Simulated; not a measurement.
# How the atoms sit in KCaF₃

KCaF₃, cubic, space group Pm3̄m (No. 221), with a = 4.321 Å. This is the relaxed structure, by LDA.

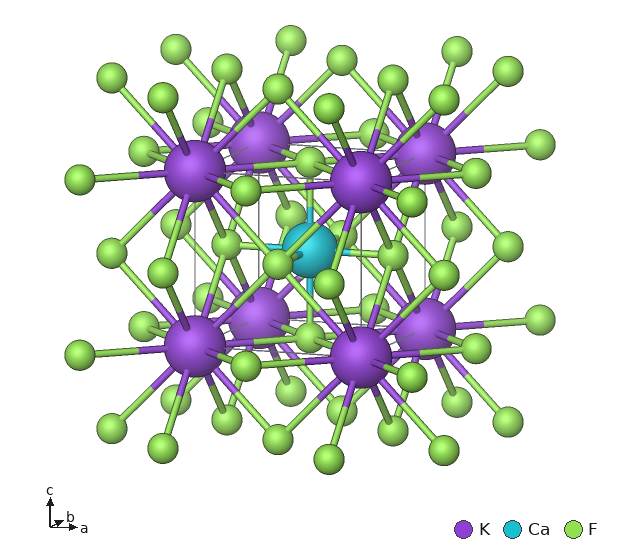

The frame is the conventional cell. Atoms beyond the cell are drawn where they complete the neighbours of those inside.

**By how many F atoms is K surrounded, and in which shape?** Twelve F, at the corners of a regular cuboctahedron, 3.06 Å away.

**How many F atoms surround each Ca, and how are they arranged?** Six F, at the corners of a regular octahedron, 2.16 Å away.

This arrangement was built for the calculation; it isn't taken from a measured crystal.

The run (cell relaxation, LDA, KCaF3, 5 atoms, k-mesh 8×8×8, cutoff 420 eV) took 3 s on 4 threads of Arm Neoverse V1, shared host.
